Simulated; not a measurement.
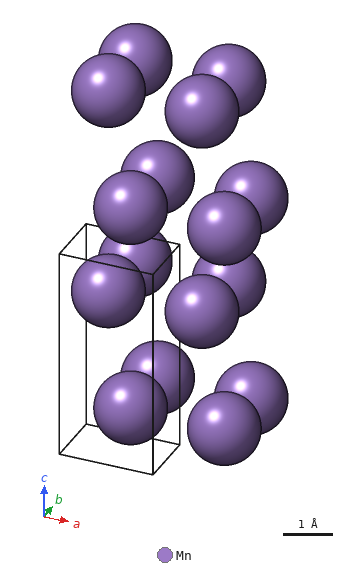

This is the input geometry for a relaxation of a crystal of Mn (built on the hcp type) (coarse preliminary run). Style: spheres-only. Shown: the cell of the calculation, repeated 2 × 2 × 2 with one cell outlined, slightly off an axis.

Level of theory: DFT PBE, scalar-relativistic, plane waves, PAW.

The input:
```yaml
crystal:
  lattice:
    - [2.5837984486, 0.0, 0.0]
    - [-1.2918992243, 2.2376350948, 0.0]
    - [0.0, 0.0, 4.2202041327]
  atoms:
    - { symbol: Mn, position: [0.3333333333, 0.6666666667, 0.75], spin: 3.5 }
    - { symbol: Mn, position: [0.6666666667, 0.3333333333, 0.25], spin: 3.5 }
basis:
  ecutwfc: 600
  ecutrho_ratio: 5
kpoints:
  mp_grid: { grid: [8, 8, 6] }
hamiltonian:
  xc: pbe
scf:
  occupations: { method: gaussian, width: 0.05 }
output:
  forces: true
  stress: true
  eigenvalues: true
  populations: true
magnetization:
  spin_polarized: true
relax:
  f_tol: 0.03
  max_steps: 60
  cell: { stress_tol: 0.3 }
```

Q: Where does the relaxation end?

A: The atoms keep their places relative to the cell (all moves are under 0.005 Å). The drawn cell changes as follows: a = b 2.584 → 2.478 Å (−4.1 %), c 4.220 → 4.025 Å (−4.6 %); the volume changes by −12.3 %. Near-neighbour distances that change, for instance: Mn1–Mn2 2.584 → 2.469 Å, Mn1–Mn1 2.584 → 2.478 Å. The space group stays P6_3/mmc (No. 194). After 3 accepted moves (4 points after the start) the energy has fallen by 0.291 eV per cell of the calculation. All forces vanish by symmetry, so only the cell relaxes. The pressure goes from −27.56 to −0.03 GPa. The SCF was repeated once at an unchanged geometry on a basis and grid sized afresh for the cell, which shifted the energy by 0.2 meV per cell of the calculation at most. The program noted that the starting moments weren't kept. The run took roughly 30 core-seconds on a shared host.

The structure at the end:

```xyz
2
Lattice="2.4779 0.0000 0.0000 -1.2390 2.1459 0.0000 0.0000 0.0000 4.0253" Properties=species:S:1:pos:R:3 pbc="T T T"
Mn    0.0000    1.4306    3.0190
Mn    1.2390    0.7153    1.0063
```

After the run, drawn alike:

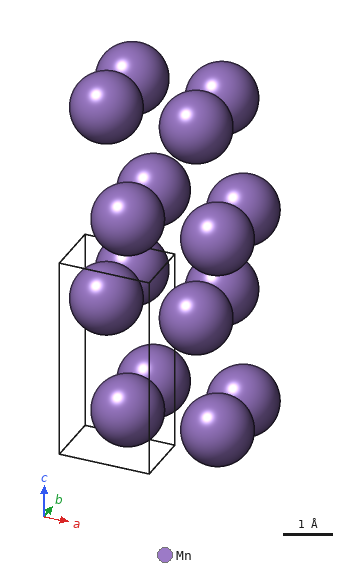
